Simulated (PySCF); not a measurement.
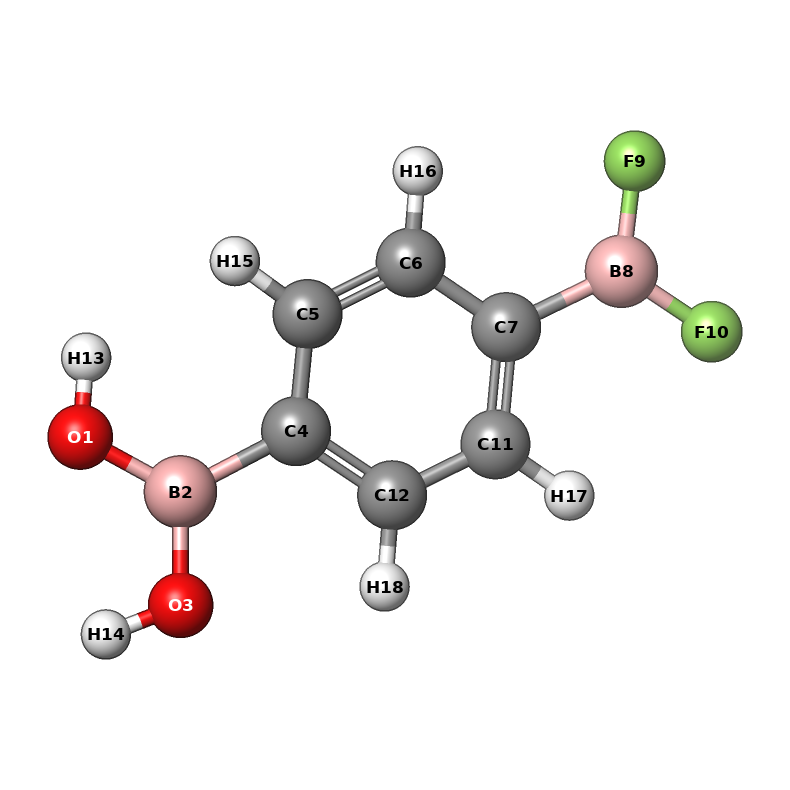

Numbered structure. The geometry was computed by an optimisation with PBE0-D3(BJ)/def2-SVP. No frequency run is at hand to confirm it as a minimum.

How are the neighbours of atom 1 arranged?

Answer. O1 has 2 neighbours (B2 at 1.36, H13 at 0.96 Å); the arrangement is bent.

What is the geometry at B2?

Answer. B2 has 3 neighbours (O1 at 1.36, O3 at 1.36, C4 at 1.57 Å); the arrangement is trigonal planar.

Describe the coordination of atom 8.

Answer. B8 has 3 neighbours (C7 at 1.55, F9 at 1.32, F10 at 1.32 Å); the arrangement is trigonal planar.

How are the neighbours of atom 6 arranged?

Answer. C6 has 3 neighbours (C5 at 1.39, C7 at 1.40, H16 at 1.09 Å); the arrangement is trigonal planar.

What is the dihedral angle C5–C6–C7–B8?

Answer. 180° in size, that is anti.

Time and hardware: the PBE0-D3(BJ)/def2-SVP geometry optimisation behind this (18 atoms in its input) took 3.5 min (wall time) on one thread (processor not recorded).
